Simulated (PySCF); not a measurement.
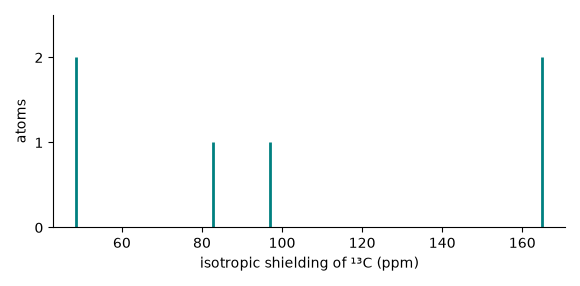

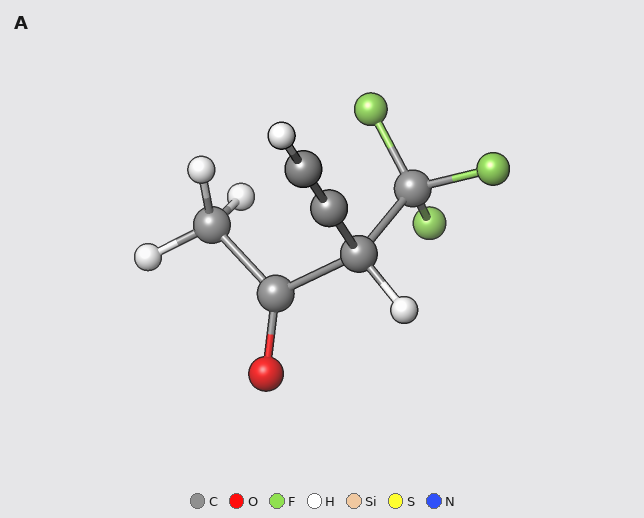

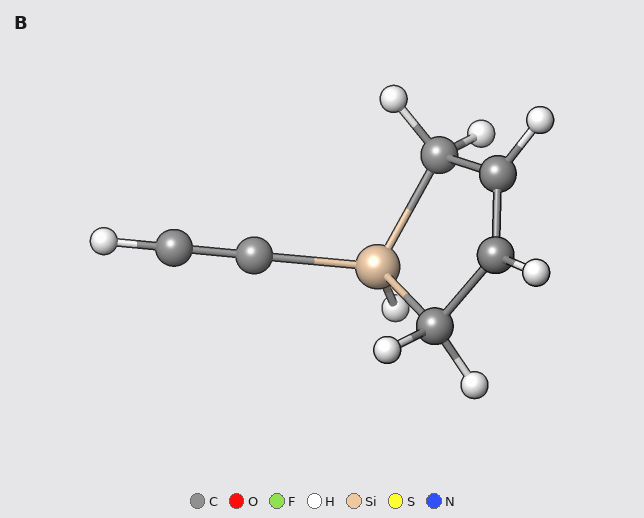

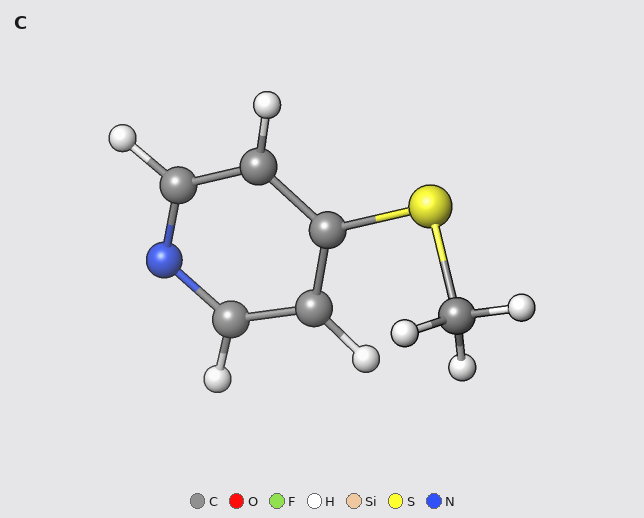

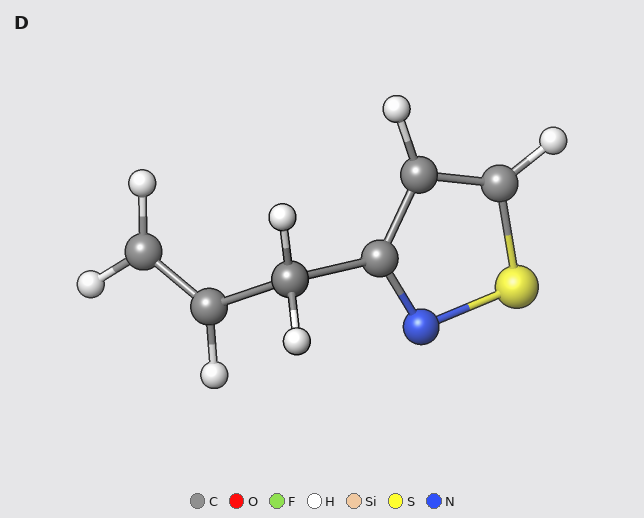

The sticks are computed shieldings of one of the molecules, for one fixed geometry (GFN2-xTB) with near-equal lines merged to their mean. Low shielding means a high chemical shift. Method: GIAO PBE0/pcSseg-1 NMR shielding, non-relativistic, gas phase (PySCF 2.14.0).

### Match the spectrum to a structure.

B, `C#C[SiH]1CC=CC1`. Its 6 C atoms give lines at 48.6 (2 atoms), 82.7, 97.0, 164.9 (2 atoms) ppm.

The geometry is semi-empirical. Around Si such bond lengths and angles can be off by a tenth of an ångström or more and by several degrees, and values that hang on the shape move with them.

Run times: 4 timed runs behind this (PBE0/pcSseg-1 NMR shielding; inputs of 15 atoms) took 34 to 52 s of wall time each, on one thread of Arm Neoverse N1. The hosts were shared with other jobs.
